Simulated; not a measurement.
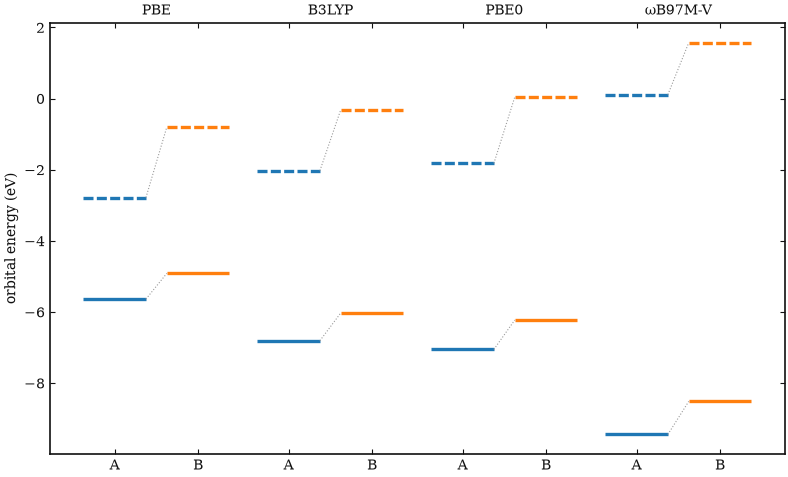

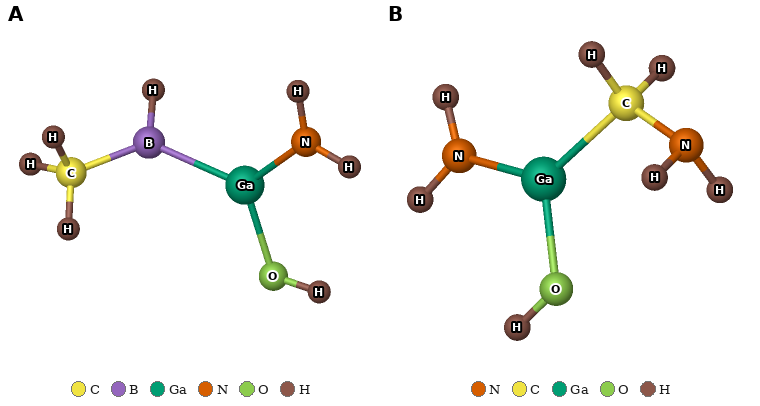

One change: A, CH₇BGaNO (SMILES C[BH][Ga]([NH2])[OH]), becomes B, CH₇GaN₂O (SMILES N[CH2][Ga]([NH2])[OH]). CH₄B (bound through B) on Ga is replaced by CH₄N (bound through C). HOMO (solid) and LUMO (dashed) computed in def2-TZVPP at PBE0-D4/def2-TZVP geometries, both minima by their frequencies, gas phase. Empty levels above zero depend strongly on the basis.

**What does the change do to HOMO and LUMO?**

PBE: the HOMO rises by 0.72 eV, the LUMO rises by 1.98 eV, and the separation goes from 2.86 to 4.11 eV. B3LYP: the HOMO rises by 0.78 eV, the LUMO rises by 1.72 eV, and the separation goes from 4.78 to 5.72 eV. PBE0: the HOMO rises by 0.83 eV, the LUMO rises by 1.86 eV, and the separation goes from 5.23 to 6.27 eV. ωB97M-V: the HOMO rises by 0.93 eV, the LUMO rises by 1.46 eV, and the separation goes from 9.55 to 10.08 eV.

**Do the functionals agree on the effect?**

They agree on the direction for both levels; the HOMO shift lies between 0.72 and 0.93 eV and the LUMO shift between 1.46 and 1.98 eV, while the separations themselves differ by up to 6.7 eV between functionals.

Note: one conformer of each flexible molecule.
